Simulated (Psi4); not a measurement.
**C3H4N2 (imidazole) at B2PLYP/def2-SVP (density fitting for correlation)**

What is the vertical singlet–triplet gap of C3H4N2 (imidazole) at B2PLYP/def2-SVP (density fitting for correlation)? 

The calculation is run with Psi4 1.11.

1 further run of the same task is left out (set aside as unsound or not needed). Runs told in other sessions of the task aren't counted.

**1. Starting point**

The species is C3H4N2 (9 atoms), meant as a singlet with charge 0. As SMILES, `c1c[nH]cn1`. The shape is that of a PBE0-D4/def2-TZVP optimisation.

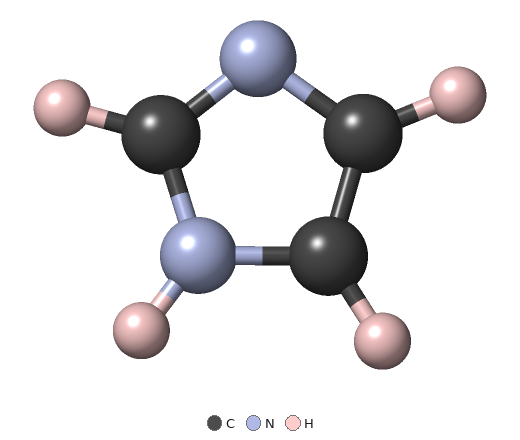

The structure, seen from a chosen angle (carbon dark grey, nitrogen light blue, hydrogen pink).

**2. A single-point energy at B2PLYP/def2-SVP (density fitting for correlation)**

File calc.dat:

```
memory 2.2 GB

molecule m {
  0 1
  C
  C 1 1.365305
  N 2 1.368629 1 105.06607
  C 3 1.355261 2 107.35053 1 -0.00015
  N 4 1.306562 3 111.60521 2 -5e-05
  H 1 1.078895 2 127.84913 3 -179.99945
  H 2 1.077091 1 132.54739 6 -0.00103
  H 3 1.004409 4 126.41978 5 179.99949
  H 4 1.079825 5 125.93693 1 -179.99883
  symmetry c1
  no_reorient
  no_com
}

set basis def2-SVP
set puream true
set e_convergence 1e-09
set d_convergence 1e-08
set scf_type pk
set dft_radial_points 99
set dft_spherical_points 590
set num_frozen_docc 5

result, w = energy("b2plyp", return_wfn=True)
print_variables()
```

Started as:

```sh
psi4 -n 1 calc.dat calc.out
```

calc.out:

```text
[...]
  Running in c1 symmetry.
[...]
  Nuclear repulsion =  164.120480491587728
[...]
  Multiplicity = 1
[...]
  Nalpha       = 18
  Nbeta        = 18
[...]
    Number of basis functions: 90
[...]
   @RKS iter   1:  -225.42520188347370    1.20053e-02   5.89144e-03 ADIIS/DIIS
[...]
   @RKS iter  13:  -225.57982831572227   -1.27898e-12   2.81850e-09 DIIS
[...]
    Orbital Energies [Eh]
    ---------------------
    Doubly Occupied:
       1A    -14.903275     2A    -14.815962     3A    -10.677621
       4A    -10.651362     5A    -10.630803     6A     -1.147396
       7A     -0.985015     8A     -0.846482     9A     -0.701998
      10A     -0.675847    11A     -0.643818    12A     -0.513727
      13A     -0.508074    14A     -0.506384    15A     -0.475111
      16A     -0.333569    17A     -0.333235    18A     -0.271671
[...]
  @RKS Final Energy:  -225.57982831572227
   => Energetics <=
    Nuclear Repulsion Energy =            164.1204804915877276
    One-Electron Energy =                -629.2768057551668335
    Two-Electron Energy =                 254.7008924492137396
    DFT Exchange-Correlation Energy =     -15.1243955013568989
    Empirical Dispersion Energy =           0.0000000000000000
    VV10 Nonlocal Energy =                  0.0000000000000000
    Total Energy =                       -225.5798283157222670
[...]
 Multipole Moments:
 ------------------------------------------------------------------------------------
     Multipole            Electronic (a.u.)      Nuclear  (a.u.)        Total (a.u.)
 ------------------------------------------------------------------------------------
 L = 1.  Multiply by 2.5417464519 to convert [e a0] to [Debye]
 Dipole X            :         -0.0000259            0.0000398            0.0000139
 Dipole Y            :         -0.6757419            0.5721167           -0.1036251
 Dipole Z            :         -0.3642927            1.8727979            1.5085052
 Magnitude           :                                                    1.5120603
[...]
```

Run time: 14 s. Hardware: 1 thread of Intel Xeon 6975P-C (Granite Rapids), shared host; peak memory 0.92 GiB.

**3. The triplet**

File c3h4n2.py:

```python
import psi4

psi4.set_memory(2200000000)
psi4.set_num_threads(1)
psi4.set_output_file('run.log', False)

mol = psi4.geometry("""
0 3
C      0.00266451     2.15251144    -0.88112260
C      1.33864419    -0.00844708    -1.33066955
N      0.38427581    -1.74656047     0.32983280
C     -1.45123407    -0.58171439     1.68376487
N     -1.72936397     1.77424496     0.99945725
H      0.19449061     3.95774791    -1.80907261
H      2.83334197    -0.45570745    -2.63784980
H      0.94344577    -3.55149459     0.50918670
H     -2.51622703    -1.54058033     3.13645404
units bohr
symmetry c1
no_reorient
no_com
""")

options = {'basis': 'def2-SVP', 'reference': 'uks', 'puream': True, 'e_convergence': 1e-09, 'd_convergence': 1e-08, 'scf_type': 'pk', 'dft_radial_points': 99, 'dft_spherical_points': 590, 'num_frozen_docc': 5, 'maxiter': 100}
psi4.set_options(options)

energy_value = psi4.energy("b2plyp", molecule=mol)
print(f'total energy {energy_value:.8f} hartree = {energy_value * 27.211386:.5f} eV')
```

Started as:

```sh
python c3h4n2.py
```

run.log:

```text
[...]
  Running in c1 symmetry.
[...]
  Nuclear repulsion =  164.120452259166228
[...]
  Multiplicity = 3
[...]
  Nalpha       = 19
  Nbeta        = 17
[...]
    Number of basis functions: 90
[...]
   @UKS iter   1:  -225.24889239974448    1.88312e-01   6.04286e-03 ADIIS/DIIS
[...]
   @UKS iter  19:  -225.41613938812367   -6.41478e-11   9.72221e-09 DIIS
[...]
   @S^2 Observed:                2.079380003E+00
[...]
    Orbital Energies [Eh]
    ---------------------
    Alpha Occupied:
       1A    -14.857669     2A    -14.823231     3A    -10.680969
       4A    -10.654301     5A    -10.641336     6A     -1.151846
       7A     -0.982645     8A     -0.872931     9A     -0.703570
      10A     -0.680895    11A     -0.647719    12A     -0.537228
      13A     -0.517836    14A     -0.504258    15A     -0.488366
      16A     -0.361759    17A     -0.342334    18A     -0.338289
      19A     -0.105952
    Alpha Virtual:
      20A      0.106231    21A      0.107434    22A      0.153368
      23A      0.156961    24A      0.170089    25A      0.261644
[...]
  @UKS Final Energy:  -225.41613938812367
   => Energetics <=
    Nuclear Repulsion Energy =            164.1204522591662283
    One-Electron Energy =                -629.1376872304687140
    Two-Electron Energy =                 254.7601232063180134
    DFT Exchange-Correlation Energy =     -15.1590276231391670
    Empirical Dispersion Energy =           0.0000000000000000
    VV10 Nonlocal Energy =                  0.0000000000000000
    Total Energy =                       -225.4161393881236677
  UHF NO Occupations:
  HONO-2 :   17  A 1.9651681
  HONO-1 :   18  A 1.0000000
[...]
 Multipole Moments:
 ------------------------------------------------------------------------------------
     Multipole            Electronic (a.u.)      Nuclear  (a.u.)        Total (a.u.)
 ------------------------------------------------------------------------------------
 L = 1.  Multiply by 2.5417464519 to convert [e a0] to [Debye]
 Dipole X            :          9.2492462           -8.6201180            0.6291282
 Dipole Y            :         -8.9482529            7.9778568           -0.9703961
 Dipole Z            :         -5.5665766            5.3355850           -0.2309916
 Magnitude           :                                                    1.1793337
[...]
```

The script printed:

```text
total energy -225.63586806 hartree = -6139.86470 eV
```

Wall time 37 s (1 thread of Intel Xeon 6975P-C (Granite Rapids), shared host); peak memory 0.93 GiB.

**4. Outcome**

Level: B2PLYP/def2-SVP (density fitting for correlation), 5 core orbitals frozen.

```
                                                         quantity          value
                                            singlet: total energy  -225.81776 Eh
                       singlet: HOMO energy (SCF part's orbitals)       -7.39 eV
                       singlet: LUMO energy (SCF part's orbitals)        2.45 eV
                     singlet: HOMO–LUMO gap (SCF part's orbitals)        9.84 eV
                                            triplet: total energy  -225.63587 Eh
triplet: HOMO energy (SCF part's orbitals) (highest over α and β)       -2.88 eV
 triplet: LUMO energy (SCF part's orbitals) (lowest over α and β)       -1.85 eV
                                                    triplet: ⟨S²⟩          2.079
                 vertical energy of the triplet above the singlet       4.950 eV
```

At this shape the triplet lies 4.95 eV (478 kJ/mol) above the singlet.
